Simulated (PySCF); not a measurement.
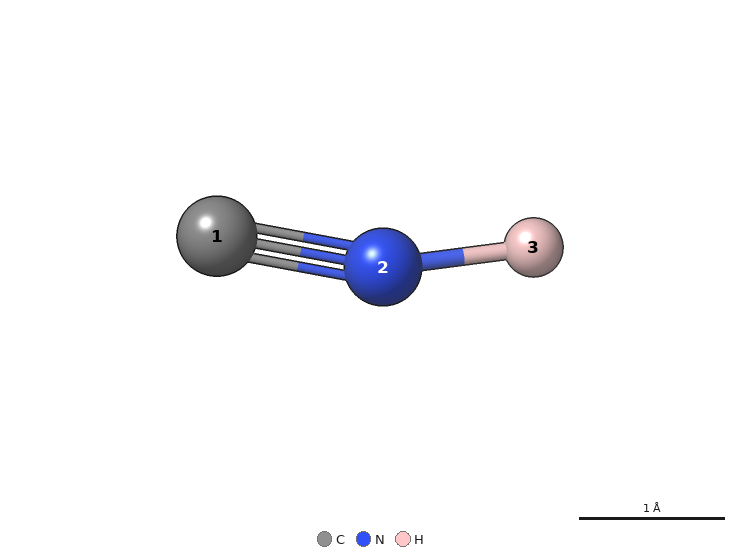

Orthographic view. Distant atoms are faded towards the background colour. Geometry: a distorted geometry made from a computed GFN2-xTB structure, not a minimum.

Write a Z-matrix (Å, degrees) in the order of the atom numbers, with these reference atoms: 2 to 1; 3 to 2, 1.

```
C  
N    1   1.167
H    2   1.062   1   160.7
```

Run time: the PBE0/pcSseg-1 NMR shielding run behind this (3 atoms in its input) took 1.6 s of wall time on one thread (processor not recorded).
